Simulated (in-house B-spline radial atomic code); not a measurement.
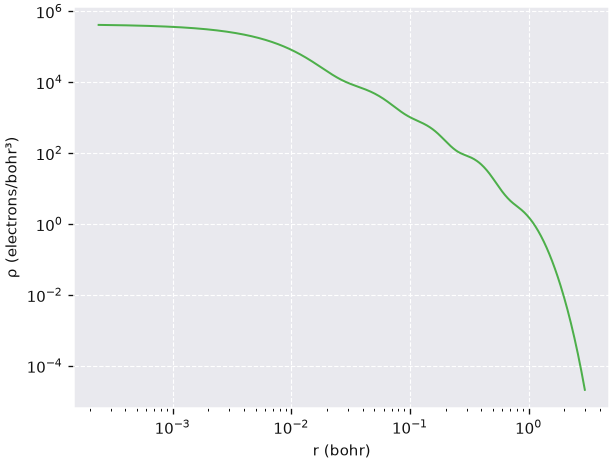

System: the Po¹⁰⁺ ion, configuration [Xe] 4f14 5d6 (high spin). Method: non-relativistic CAM-B3LYP, spin-polarised, spherical density, exact exchange averaged over the configuration, point nucleus, basis-set limit; computed with an in-house B-spline radial code.

The plot shows the electron density ρ(r) on a logarithmic scale.

Q: Read the plot.

Answer: The density falls from 410000 electrons/bohr³ at the inner end (r = 0.00024 bohr) to 0.001 at r = 2.35 bohr, a common measure of the size of an atom or ion. At the nucleus d ln ρ/dr is −170 per bohr, near the cusp value −2Z = −168. The steps in the slope mark the shells; the radial density has its minima at 0.023, 0.094 and 0.25 bohr.

The run behind this took 2.4 s on one thread (processor not recorded).
